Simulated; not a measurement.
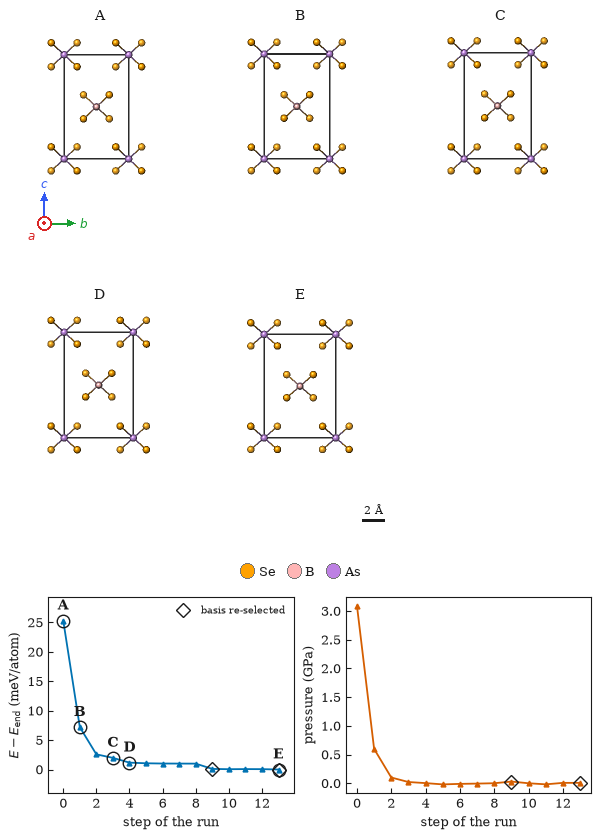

Frames of a relaxation of crystalline BAsSe₄ (a generated structure, set up in I222), marked on the history of the run. A ball-and-stick model of the conventional cell (2 times the calculation's cell), seen along the a axis. Lengths and directions refer to the drawn axes.

The start is a swapped structure.

Level of theory: DFT, PAW plane waves, PBE. Set-up: plane-wave cutoff 420 eV; k-point mesh 5 × 5 × 5; occupations fermi dirac; smearing width 0.1 eV; no spin polarisation; cell and atoms relaxed; at most 40 steps.

Question: Describe the path.

Answer: The energy falls by 25.3 meV per atom in 11 accepted moves (13 points after the start). The largest force component goes from 0.4 to 0.0031 eV/Å. The pressure goes from 3.09 to 0.01 GPa. At 2 points the geometry stayed and the basis and grid were re-selected for the new cell (energy shift of 0.9 meV per atom at most each time). The largest moves relative to the cell, 0.11 Å, are those of Se atoms. As and B stay in place. Cell: a 5.678 → 5.887 Å (+3.7 %), b 6.057 → 6.732 Å (+11.2 %), c 9.777 → 9.716 Å (−0.6 %). Volume +14.5 %. Near-neighbour distances that change, for instance: B–Se 2.038 → 2.087 Å, As–Se 2.333 → 2.354 Å. Bond angles that change, for instance: Se–B–Se 113.0° → 117.2°, Se–B–Se 108.4° → 105.0°, Se–As–Se 122.4° → 125.0°. The space group stays I222 (No. 23). The run took 4.4 min on 2 threads of Arm Neoverse V1, with other jobs on the host, peak memory 0.57 GiB. From step 0 to 1: Se atoms move most (0.06 Å), volume +7.1 %, energy −18.1 meV per atom. From step 1 to 3: volume +2.1 %, energy −5.2 meV per atom. From step 3 to 4: Se atoms move most (0.04 Å), volume +3.0 %, energy −0.8 meV per atom. From step 4 to 13: Se atoms move most (0.03 Å), volume +1.6 %, energy −1.2 meV per atom.

```
step  E − E(0), meV/atom  largest force component, eV/Å  pressure, GPa  volume, Å³/atom                      note
   0                0.00                         0.3965           3.09           28.020                          
   1              -18.11                         0.2396           0.60           30.018                          
   2              -22.74                         0.0165           0.10           30.170                          
   3              -23.34                         0.0272           0.02           30.646                          
   4              -24.15                         0.0126           0.00           31.579                          
   5              -24.26                         0.0175          -0.02           31.796                          
   6              -24.30                         0.0023          -0.01           31.733                          
   7              -24.31                         0.0059          -0.01           31.708                          
   8              -24.32                         0.0037           0.00           31.667                          
   9              -25.22                         0.0034           0.03           31.667  same geometry, new basis
  10              -25.27                         0.0036           0.00           31.841                          
  11              -25.25                         0.0151          -0.02           32.041                          
  12              -25.26                         0.0031           0.01           32.090                          
  13              -25.32                         0.0031           0.01           32.090  same geometry, new basis
```
